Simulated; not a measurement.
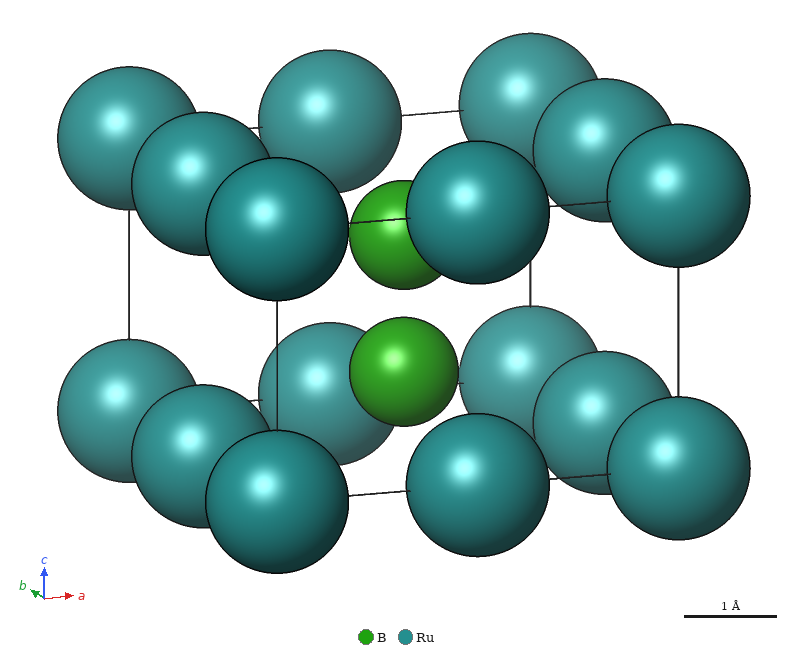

Spheres-only representation of a periodic structure, projected slightly off an axis. The lines enclose the conventional unit cell; boundary atoms appear with their images. Cell: a = 4.67 Å, b = 4.67 Å, c = 3.05 Å, α = 90.00°, β = 90.00°, γ = 90.00°.

The cell started as a random cell made by a generator, so it need not be a real form of the compound. Earlier steps of the study may have refined or changed the cell and positions. A calculation with the program used it as input.

**What is this?**

The solid is B2Ru3. The symmetry is that of P4/mmm (No. 123), on a primitive tetragonal lattice. Content of the cell: 2 B, 3 Ru (Z = 1). About every B there are four Ru and two B (about 2.5 Å to Ru, 1.5 Å to B). Ru takes two kinds of site: 1a with four Ru in a square planar arrangement at about 2.3 Å; 2f with four B and two Ru (about 2.5 Å to B, 2.3 Å to Ru). Not all metal-metal contacts are counted.

The numbers come from DFT PBE, scalar-relativistic, plane waves, PAW, using a 420 eV plane-wave basis, an 8×8×12 sampling of the Brillouin zone, Gaussian smearing of 0.1 eV, no spin polarisation.

**Does it come out as a metal, or with a gap?**

A metal: bands cross the Fermi level.

**What net charge does each kind of atom have (Bader)?**

B -0.17 e; Ru -0.04 to +0.19 e.

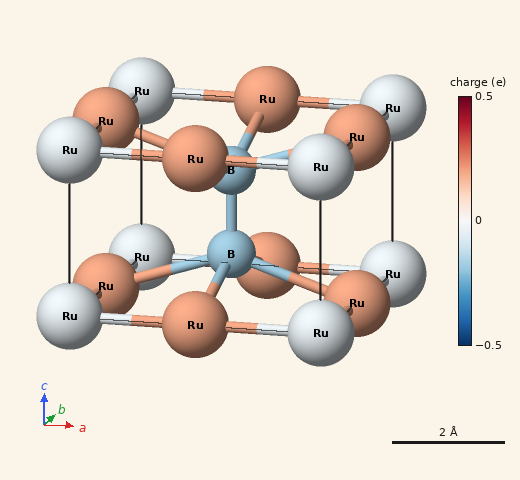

The atoms coloured by those charges. The run's cell of 5 atoms is drawn.

**Do the forces and the stress vanish for this geometry?**

Yes. All forces vanish to within 0.01 eV/Å. The pressure is 0.0 GPa, close to zero.

The PBE single point behind this (5 atoms in its input) took 2.9 min on one thread of Intel Xeon at 2.5 GHz (Skylake/Cascade Lake), with a peak memory of 0.55 GiB. The command was `dft run input.yaml --threads 1 --pin off --max-ram 2560MiB --backend cpu --events-out ev --progress --plain --runs-dir out`. The host was shared, so the time is rough. The program was a development build.
